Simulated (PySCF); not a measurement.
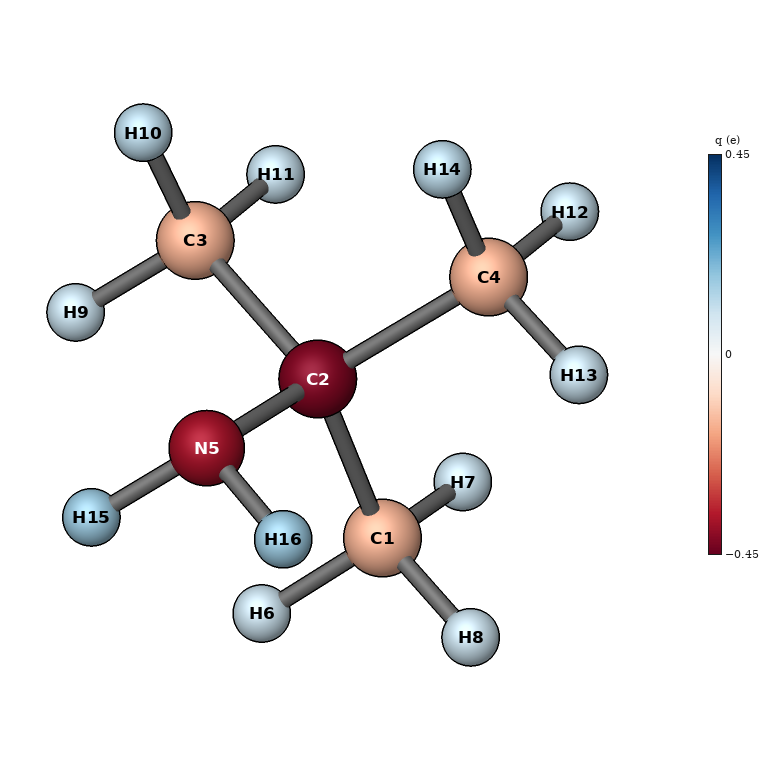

Atoms are coloured by their Mulliken charges. The computed structure is the end point of a GFN2-xTB optimisation. No frequency run is at hand to confirm it as a minimum. Properties computed with PBE0/pcSseg-1, gas phase (PySCF 2.14.0).

**Which atom carries the highest charge (most positive or least negative)?**

H15, H16 (0.16 e).

**And the lowest?**

C2 (−0.42 e).

Give the Mulliken charges atom by atom.

```json
{"atom": "C1", "value (e)": "−0.15"}
{"atom": "C2", "value (e)": "−0.42"}
{"atom": "C3", "value (e)": "−0.16"}
{"atom": "C4", "value (e)": "−0.16"}
{"atom": "N5", "value (e)": "−0.38"}
{"atom": "H6", "value (e)": "0.10"}
{"atom": "H7", "value (e)": "0.10"}
{"atom": "H8", "value (e)": "0.10"}
{"atom": "H9", "value (e)": "0.10"}
{"atom": "H10", "value (e)": "0.12"}
{"atom": "H11", "value (e)": "0.10"}
{"atom": "H12", "value (e)": "0.10"}
{"atom": "H13", "value (e)": "0.10"}
{"atom": "H14", "value (e)": "0.12"}
{"atom": "H15", "value (e)": "0.16"}
{"atom": "H16", "value (e)": "0.16"}
```

Mulliken values depend strongly on the basis set and can even reverse the polarity of a bond.

Cost: the PBE0/pcSseg-1 NMR shielding run behind this (16 atoms in its input) took 9.5 s of wall time on one thread (processor not recorded).
